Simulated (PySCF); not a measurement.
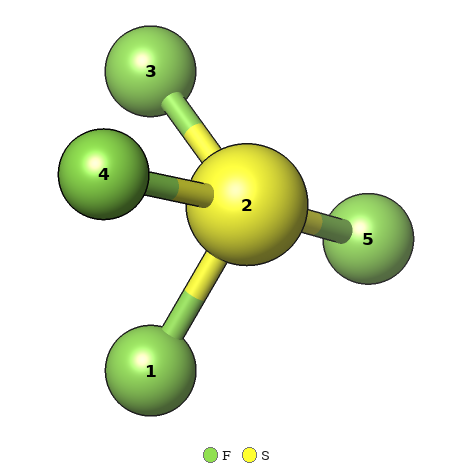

Atoms carry their numbers in the input. The geometry was computed by an optimisation with PBE0-D3(BJ)/def2-SVP. No frequency run is at hand to confirm it as a minimum.

List the bonds and their lengths.

```json
{"bond": "F1–S2", "length (Å)": "1.581", "order": "single"}
{"bond": "S2–F3", "length (Å)": "1.581", "order": "single"}
{"bond": "S2–F4", "length (Å)": "1.658", "order": "single"}
{"bond": "S2–F5", "length (Å)": "1.658", "order": "single"}
```

Run time: the PBE0-D3(BJ)/def2-SVP geometry optimisation behind this (5 atoms in its input) needed 12 s on one thread of Arm Neoverse V1, with a peak memory of 0.31 GiB. The host was shared with other jobs, which can slow a run.
